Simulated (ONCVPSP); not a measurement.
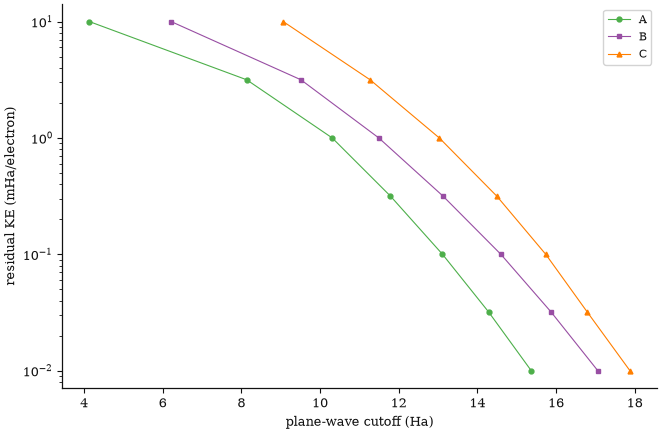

The residual kinetic energy of the 6p3/2 wave for 3 variants of one potential.

Base settings:

Input of ONCVPSP 4.0.1:

```
# ATOM AND REFERENCE CONFIGURATION
# atsym  z   nc   nv     iexc    psfile
  Cm 96.00   13    5  -116133      upf
#
#   n    l    f
    1    0    2.00
    2    0    2.00
    2    1    6.00
    3    0    2.00
    3    1    6.00
    3    2   10.00
    4    0    2.00
    4    1    6.00
    4    2   10.00
    4    3   14.00
    5    0    2.00
    5    1    6.00
    5    2   10.00
    5    3    7.00
    6    0    2.00
    6    1    6.00
    6    2    1.00
    7    0    2.00
#
# PSEUDOPOTENTIAL AND OPTIMIZATION
# lmax
    3
#
#   l,   rc,      ep,       ncon, nbas, qcut
    0    2.50    0.00    4    7    4.70
    1    2.60    0.00    4    9    6.40
    2    3.60    0.00    3    7    4.40
    3    1.65    0.00    4    9    9.20
#
# LOCAL POTENTIAL
# lloc, lpopt,  rc(5),   dvloc0
    4    5    1.20    0.00
#
# VANDERBILT-KLEINMAN-BYLANDER PROJECTORs
# l, nproj, debl
    0    2    2.20
    1    2    2.70
    2    3    0.50
    3    2    2.30
#
# MODEL CORE CHARGE
# icmod, fcfact, rcfact
    3    5.50    1.05
#
# LOG DERIVATIVE ANALYSIS
# epsh1, epsh2, depsh
   -4.00    5.00    0.02
#
# OUTPUT GRID
# rlmax, drl
    6.00    0.01
#
# TEST CONFIGURATIONS
# ncnf
    4
# nvcnf
#   n    l    f
    5
    5    3    7.00
    6    0    2.00
    6    1    6.00
    6    2    1.00
    7    0    1.00
#
    5
    5    3    7.00
    6    0    2.00
    6    1    6.00
    6    2    1.00
    7    0    0.00
#
    5
    5    3    7.00
    6    0    2.00
    6    1    6.00
    6    2    0.00
    7    0    0.00
#
    5
    5    3    6.00
    6    0    2.00
    6    1    6.00
    6    2    0.00
    7    0    0.00
#
```

Command:
```bash
oncvpspr.x < Cm.dat > Cm.out
```

Functional and relativity: PBEsol, fully relativistic.

Match the curves to these variants:
1. base
2. p: qcut 7
3. all radii scaled by 0.86 (s 2.16, p 2.24, d 3.12, f 1.42 bohr)

A = 1, B = 2, C = 3.

Of the 3 potentials behind this page, the base run counted, 3 are unsound (ghost states, missed reference levels or an overlap that isn't positive definite).

Timing: 3 timed runs behind this took 12 to 13 s of wall time each, on one thread (processor not recorded).
